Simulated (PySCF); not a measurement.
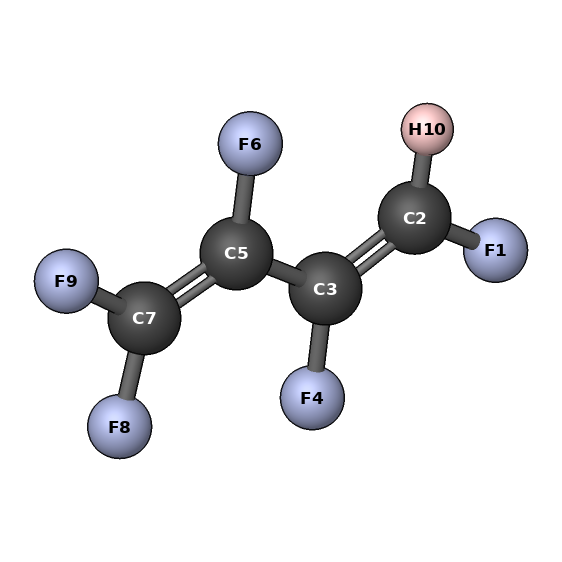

The questions are on isotropic NMR shieldings of the C atoms. The computed structure is the end point of a GFN2-xTB optimisation. No frequency run is at hand to confirm it as a minimum. Level of theory: GIAO PBE0/pcSseg-1 NMR shielding, non-relativistic, gas phase (PySCF 2.14.0).

List the isotropic NMR shieldings of the C atoms.

| atom | σ (ppm) |
| --- | --- |
| C2 | 41.9 |
| C3 | 38.6 |
| C5 | 55.0 |
| C7 | 20.8 |

Time and hardware: the PBE0/pcSseg-1 NMR shielding run behind this (10 atoms in its input) needed 39 s on one thread of Intel Xeon at 2.7 GHz, with a peak memory of 0.74 GiB. The host was shared, so the time is rough.
